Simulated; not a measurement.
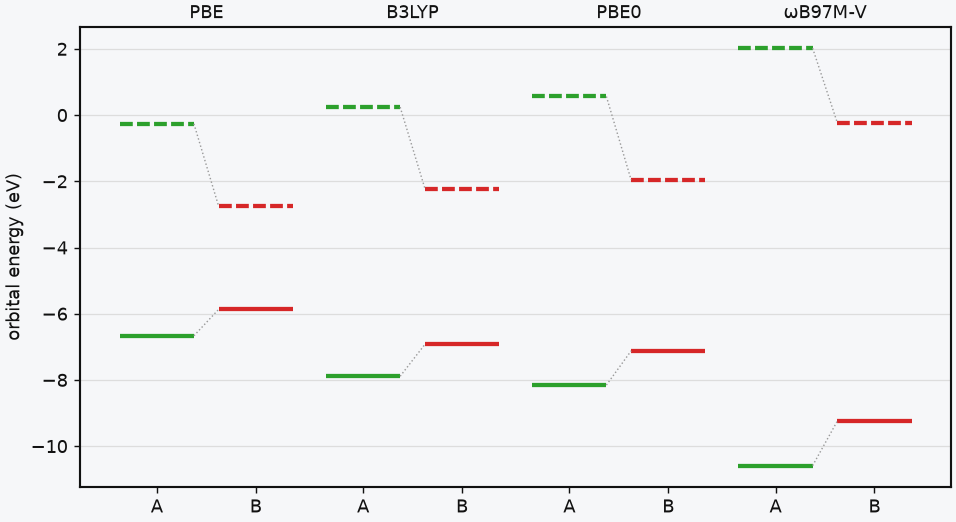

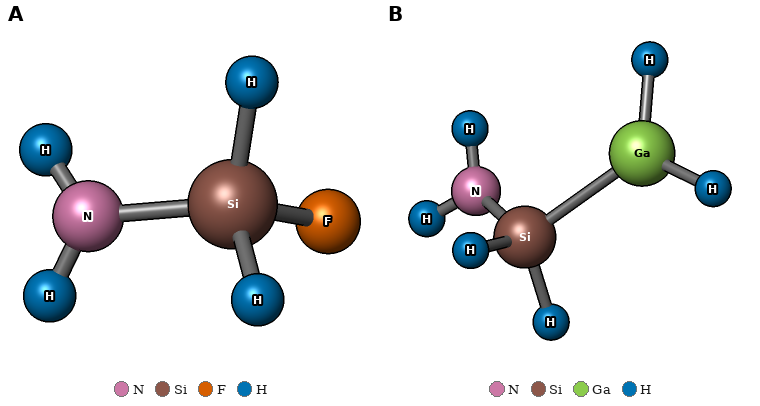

One change: A, SiNH₄F (SMILES N[SiH2]F), becomes B, GaSiNH₆ (SMILES N[SiH2][GaH2]). F on Si is replaced by GaH₂. HOMO (solid) and LUMO (dashed) computed in def2-TZVPP at PBE0-D4/def2-TZVP geometries, both minima by their frequencies, gas phase. Empty levels above zero depend strongly on the basis.

What does the change do to HOMO and LUMO?

PBE: the HOMO rises by 0.80 eV, the LUMO falls by 2.49 eV, and the separation goes from 6.40 to 3.11 eV. B3LYP: the HOMO rises by 0.96 eV, the LUMO falls by 2.46 eV, and the separation goes from 8.13 to 4.71 eV. PBE0: the HOMO rises by 1.03 eV, the LUMO falls by 2.52 eV, and the separation goes from 8.72 to 5.16 eV. ωB97M-V: the HOMO rises by 1.35 eV, the LUMO falls by 2.26 eV, and the separation goes from 12.61 to 9.00 eV.

Do the functionals agree on the effect?

They agree on the direction for both levels; the HOMO shift lies between 0.80 and 1.35 eV and the LUMO shift between −2.52 and −2.26 eV, while the separations themselves differ by up to 6.2 eV between functionals.
